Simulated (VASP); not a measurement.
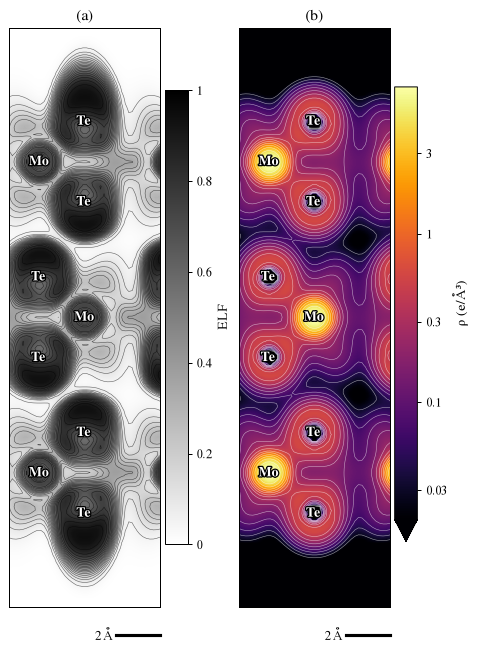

Figure. Te2Mo. (a) ELF; (b) valence electron density on the (110) plane of the calculation cell, a cut from vacuum to vacuum.

Not relaxed (largest force 0.5 eV/Å).

All numbers below come from Kohn-Sham DFT of a periodic cell, HSE06, VASP PAW PBE potentials, recommended (VASP 6.6.1).

Core electrons are frozen (PAW), and the valence fields are smoothed inside the atomic spheres.

Question: Interpret the plot.

Answer: The section cuts through Te and Mo sites. Te–Mo (2.72 Å): ρ is about 0.45 e/Å³ halfway; the ELF is about 0.60 at the midpoint. The density dies away to nearly zero in the vacuum. The features right at Mo lie inside the PAW spheres, where the map follows smoothed inner orbitals and isn't to be read closely.

Question: Does the calculation give a band gap?

Answer: It is gapped, with a Kohn–Sham gap of 1.5 eV on the k-point mesh (the band edges may lie off the mesh, which would make the gap smaller).

The VASP run behind this needed 51 min on one MPI rank of Intel Xeon Platinum 8488C (Sapphire Rapids). Launch command: `mpirun -np 1 vasp_std > vasp.out`. The host was shared with other jobs, which can slow a run.
